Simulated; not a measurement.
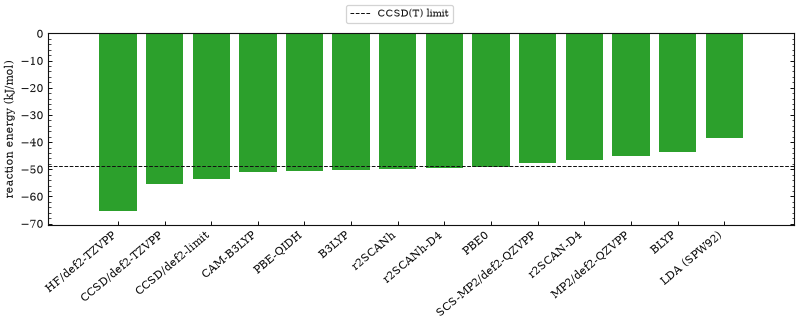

Electronic reaction energy of CH₄GeOS (C[O][Ge][SH]) [singlet] + CH₅AlO ([CH3][AlH][OH]) → GeH₂S ([SH][GeH]) [singlet] + C₂H₇AlO₂ (C[O][Al]([CH3])[OH]) (SMILES in brackets) at several levels (functionals in def2-TZVPP unless a basis is named), isolated molecules at PBE0-D4 triple-zeta geometries, minima by their frequencies, no zero-point or thermal terms. The line is frozen-core CCSD(T) at the basis limit (MP2 extrapolated from triple and quadruple zeta, plus CCSD(T) less MP2 in a smaller set). PBE-QIDH holds a correlation term that converges slowly with the basis, so part of the distance to the limit is basis error. No dispersion term is added to CAM-B3LYP, PBE-QIDH, B3LYP, r2SCANh, PBE0 and BLYP. The distance of CCSD/def2-TZVPP, SCS-MP2/def2-QZVPP and MP2/def2-QZVPP to the limit includes basis error.

What do zero-point energy and temperature add?

Zero-point change 1.0 kJ/mol; at 298.15 K and 1 bar the CCSD(T) limit plus thermal terms gives an enthalpy of reaction of −46.9 and a free energy of −50.7 kJ/mol (harmonic PBE0-D4 modes, ideal gas).

What range do the values span, the line included?

From −65.4 kJ/mol (HF/def2-TZVPP) to −38.6 kJ/mol (LDA (SPW92)).

Caveats: no scalar relativity up to krypton; outer-core shells are correlated without core-valence functions, which makes the correlated values less sure; one conformer of each flexible molecule.
